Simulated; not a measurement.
# H4N2Si: composite energy at a relaxed geometry from a Python script

Aim: a composite energy at a relaxed geometry, for H4N2Si, run from a script.

All numbers are computed with the Python package of the program. The levels of theory stand in the script.

## Step 1: The structure

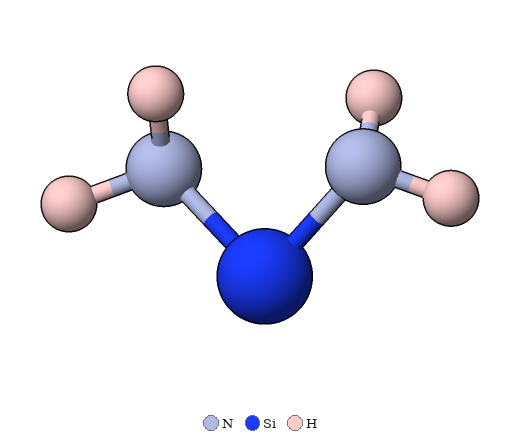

The starting structure, viewed from a chosen angle; nitrogen light blue, silicon blue, hydrogen pink.

The script holds or builds the structure itself.

## Step 2: Script

h4n2si_composite.py reads:

```python
"""Relax H4N2Si cheaply, then refine its energy."""

from dataclasses import dataclass
import itertools

import dft
from ase.data import atomic_numbers, covalent_radii
import numpy as np


@dataclass
class RunConfig:
    basis_set: str = "def2-SVP"
    xc: str = "r2scan"


cfg = RunConfig()

geometry_ang = [
    ("N", (-0.9757, 0.4178, -0.5039)),
    ("Si", (-0.197, -1.0088, -0.4107)),
    ("N", (0.9983, -0.3536, 0.5437)),
    ("H", (-1.9325, 0.321, -0.7355)),
    ("H", (-1.0118, 0.8846, 0.3911)),
    ("H", (1.2706, 0.5764, 0.1783)),
    ("H", (1.9094, -0.9054, 0.4913)),
]
geometry = dft.Crystal.molecule()
for symbol, xyz in geometry_ang:
    geometry = geometry.atom(symbol, xyz)

calculation = (
    geometry.calculation()
    .basis(gaussian=cfg.basis_set)  # atom-centred Gaussian functions
    .functional(cfg.xc)
)
symbols = [site.symbol for site in geometry.cartesian_sites]
start = np.array([site.position_ang for site in geometry.cartesian_sites], dtype=float)
r = calculation.relax(force_tolerance=0.01, max_steps=100).run(threads=1, backend="cpu").report
end = np.array(r["positions_ang"])
# pairs closer than 1.2 times the sum of covalent radii, before or after
radius = [covalent_radii[atomic_numbers[s]] for s in symbols]
span = lambda where, i, j: np.linalg.norm(where[i] - where[j])
bonded = [(i, j) for i, j in itertools.combinations(range(len(symbols)), 2) if min(span(start, i, j), span(end, i, j)) < 1.2 * (radius[i] + radius[j])]
print("pair        before    after (A)")
for i, j in bonded:
    print(f"{symbols[i]}{i}-{symbols[j]}{j}".ljust(10), f"{span(start, i, j):8.4f} {span(end, i, j):8.4f}")
for first, second in list(itertools.combinations(bonded, 2)):
    shared = set(first) & set(second)
    if shared and symbols[(j := shared.pop())] != "H":
        i, k = sorted((set(first) | set(second)) - {j})
        u, v = end[i] - end[j], end[k] - end[j]
        angle = np.degrees(np.arccos(np.clip(u @ v / np.linalg.norm(u) / np.linalg.norm(v), -1, 1)))
        print(f"final angle {symbols[i]}{i}-{symbols[j]}{j}-{symbols[k]}{k}: {angle:.2f} deg")

minimum = dft.Crystal.molecule()
for symbol, place in zip(symbols, end):
    minimum = minimum.atom(symbol, place.tolist())
at_minimum = minimum.calculation()
# MP2 extrapolated to the basis limit, plus the small-basis difference CCSD(T) - MP2
level = lambda method, basis: at_minimum.basis(gaussian=basis).correlation(method).run(threads=1, backend="cpu").report
small, large, cluster = level("mp2", "cc-pVDZ"), level("mp2", "cc-pVTZ"), level("ccsd_t", "cc-pVDZ")
corr = lambda each: (each["free_energy_ev"] - each["reference_energy_ev"]) / 27.211386246
mp2_limit = (27 * corr(large) - 8 * corr(small)) / 19
pieces = {"HF / cc-pVTZ": large["reference_energy_ev"] / 27.211386246, "MP2 correlation, DZ-TZ limit": mp2_limit, "CCSD(T) - MP2 / cc-pVDZ": corr(cluster) - corr(small)}
for name, value in pieces.items():
    print(f"{name:32s} {value:14.6f} Ha")
print(f"{'sum':32s} {sum(pieces.values()):14.6f} Ha")
print("T1 diagnostic", round(cluster["correlation"]["coupled_cluster"]["t1_diagnostic"], 4))
```

## Step 3: Launch

On the command line:

```
$ python h4n2si_composite.py
```

The program printed:

```text
pair        before    after (A)
N0-Si1       1.6280   1.7314
N0-H3        0.9892   1.0149
N0-H4        1.0101   1.0184
Si1-N2       1.6640   1.7313
N2-H5        1.0356   1.0184
N2-H6        1.0665   1.0149
final angle Si1-N0-H3: 120.54 deg
final angle Si1-N0-H4: 128.10 deg
final angle N0-Si1-N2: 99.81 deg
final angle H3-N0-H4: 111.36 deg
final angle Si1-N2-H5: 128.11 deg
final angle Si1-N2-H6: 120.53 deg
final angle H5-N2-H6: 111.36 deg
HF / cc-pVTZ                        -400.253399 Ha
MP2 correlation, DZ-TZ limit          -0.581686 Ha
CCSD(T) - MP2 / cc-pVDZ               -0.045296 Ha
sum                                 -400.880381 Ha
T1 diagnostic 0.0146
```

It took 30 s on 1 thread of Arm Neoverse V1, shared host; peak memory 0.3 GiB.

## Step 4: How the relaxation of run 0 went

Step by step:

| step | E - E(step 1) (eV) | largest force component (eV/Å) |
| --- | --- | --- |
| 1 | 0.0000 | 4.8719 |
| 2 | -0.6533 | 1.9684 |
| 3 | -0.8424 | 0.5470 |
| 4 | -0.9017 | 0.9820 |
| 5 | -0.9574 | 0.7708 |
| 6 | -0.9939 | 0.4586 |
| 7 | -1.0003 | 0.0909 |
| 8 | -1.0006 | 0.0225 |
| 9 | -1.0007 | 0.0008 |

Step 1 is the start.

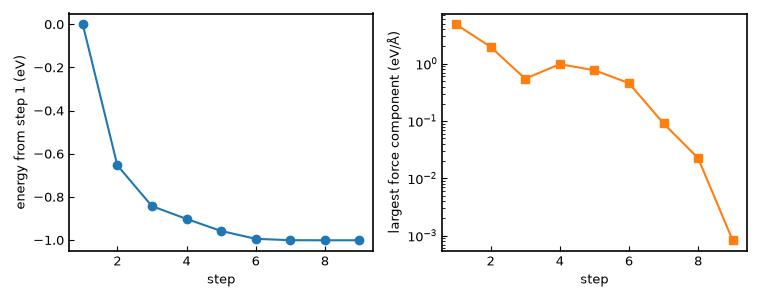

Energy and largest force along the relaxation.

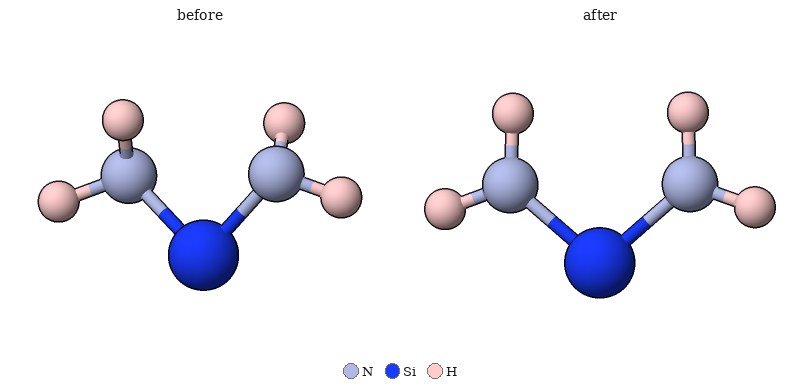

Before and after, at one scale.

Before: Bond lengths: N1–Si2 1.628 Å, Si2–N3 1.664 Å, N1–H4 0.989 Å, N1–H5 1.010 Å, N3–H6 1.036 Å, N3–H7 1.066 Å. Angles: N1–Si2–N3 91.8°, Si2–N1–H4 113.0°, Si2–N1–H5 111.8°, H4–N1–H5 102.6°, Si2–N3–H6 109.9°, Si2–N3–H7 112.4°, H6–N3–H7 102.9°.

After: Bond lengths: N1–Si2 1.731 Å, Si2–N3 1.731 Å, N1–H4 1.015 Å, N1–H5 1.018 Å, N3–H6 1.018 Å, N3–H7 1.015 Å. Angles: N1–Si2–N3 99.8°, Si2–N1–H4 120.5°, Si2–N1–H5 128.1°, H4–N1–H5 111.4°, Si2–N3–H6 128.1°, Si2–N3–H7 120.5°, H6–N3–H7 111.4°.

Run 0 is this relaxation; the runs after it count from 1.

## Step 5: Run by run

From the records of these 3 runs:

| run | basis | method | energy (eV) | iterations in all | CPU time (s) |
| --- | --- | --- | --- | --- | --- |
| 1 | cc-pVDZ | mp2 | -10901.4588 | 11 | 0.5 |
| 2 | cc-pVTZ | mp2 | -10906.0509 | 12 | 2 |
| 3 | cc-pVDZ | ccsd_t | -10902.6914 | 17 | 1.6 |

## Step 6: What came out

| quantity | value |
| --- | --- |
| T1 diagnostic | 0.0146 |
| composite energy | -400.880381 Ha |
| runs compared | 3 |

**Reading.** All 3 runs converged, in 11 to 17 cycles. A T1 diagnostic under about 0.02 supports a single-reference treatment, as here. Run 0: After 8 moves the largest shift is 0.517 Å, of atom 6 (H). The sum leaves out core correlation, relativity, the Hartree-Fock basis error and zero-point energy; a DZ-TZ extrapolation is rough. Inner cores stay frozen, so this is valence correlation. For Al to Cl the sets with a tight d function, cc-pV(X+d)Z, are usual. An extrapolation from small basis sets is rough.
